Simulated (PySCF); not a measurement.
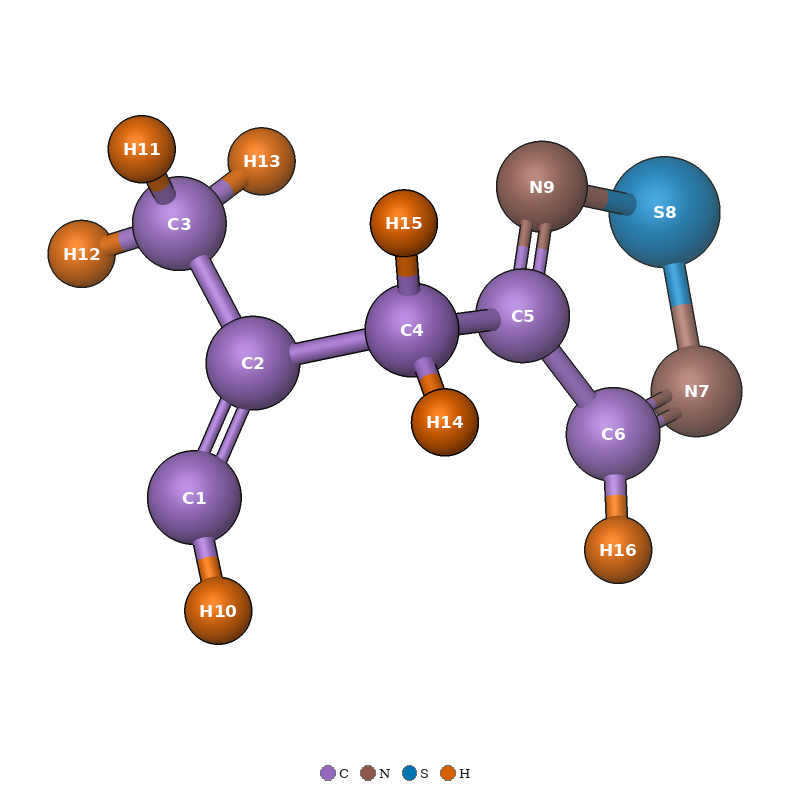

Charge 0, doublet. The geometry was computed by an optimisation with GFN2-xTB. No frequency run is at hand to confirm it as a minimum. Computed with UKS B3LYP, pcH-1 on C H N S, non-relativistic (PySCF 2.14.0). Fermi-contact and spin-dipolar terms alone, no spin-orbit part.

Which nucleus has the largest dipolar (anisotropic) hyperfine coupling?

13C at C1: principal values −81.4, −60.2, 141.6 MHz.

List the isotropic and dipolar parts for the nuclei with the largest dipolar parts, one of each equivalent set.

```tsv
atom	isotope	a_iso (MHz)	dipolar part (MHz)
C1	13C	289.4	−81.4, −60.2, 141.6
H10	1H	27.8	−32.8, −6.3, 39.1
C2	13C	−10.6	−18.5, 2.3, 16.2
C4	13C	80.2	−8.6, −7.7, 16.4
C3	13C	49.6	−4.9, −4.3, 9.2
H12	1H	−4.1	−6.0, −2.3, 8.3
H14	1H	−4.4	−6.4, −1.6, 7.9
H15	1H	2.4	−4.4, −1.1, 5.5
```

Time and hardware: the PySCF run behind this (16 atoms in its input) took 1.8 min (wall time) on one thread of Arm Neoverse V2, with a peak memory of 1 GiB. The host was shared with other jobs, which can slow a run.
